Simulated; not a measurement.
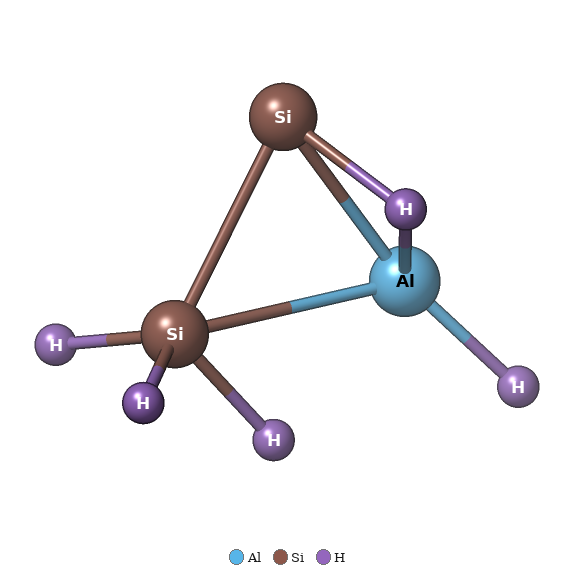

Computed geometry: PBE0-D4/def2-TZVP optimisation. No frequency run is at hand to confirm it as a minimum. Method: RKS PBE0-D4/def2-TZVPP.

Q: Give the dispersion correction at this level.

A: −16.8 kJ/mol.

Q: Estimate the HOMO energy (Kohn–Sham orbital).

A: −6.50 eV.

Q: What is the HOMO–LUMO gap?

A: 4.89 eV.

Time and hardware: the PBE0-D4/def2-TZVPP run behind this (8 atoms in its input) took 3.5 s of wall time on 2 threads of Arm Neoverse V2. The host was shared with other jobs. The program was a development build.
